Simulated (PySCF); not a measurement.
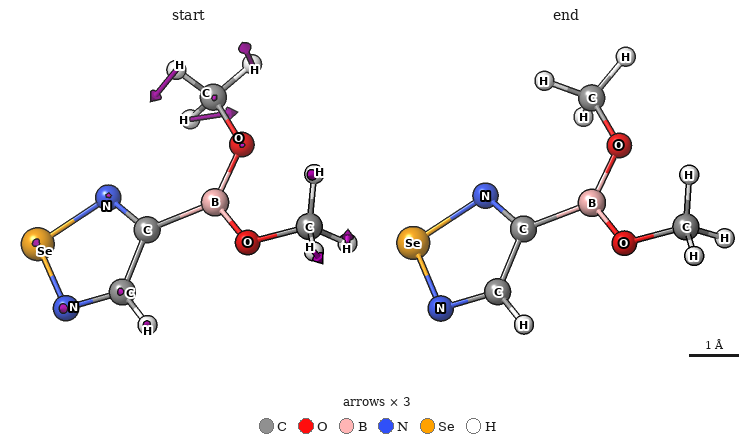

The structure of C4H7BN2O2Se before (left) and after (right) a relaxation, at one scale. The purple arrows give the displacements, 3 times their true length.

A ball-and-stick model, seen at a tilt.

The start comes from GFN2-xTB.

Computed with PBE0-D3(BJ)/def2-SVP geometry optimisation, gas phase (PySCF). 

**Describe what moved and what it gained.**

The energy falls by 1.82 kcal/mol in 10 geometry steps. Largest force component: 0.99 eV/Å at the start, 0.013 eV/Å at the end. The atom that moves furthest after the best rigid fit is an H atom (0.38 Å). By element the largest moves are H 0.38 Å, N 0.09 Å, Se 0.07 Å, C 0.05 Å, O 0.03 Å, B 0.01 Å. Near-neighbour distances that change, for instance: N–Se 1.768 → 1.796 Å, C–C 1.426 → 1.451 Å, C–H 1.076 → 1.095 Å, C–H 1.091 → 1.101 Å. Among the angles between lasting bonds that change: C–N–Se 110.1° → 108.1°. The run took about 5 core-minutes on a shared host.
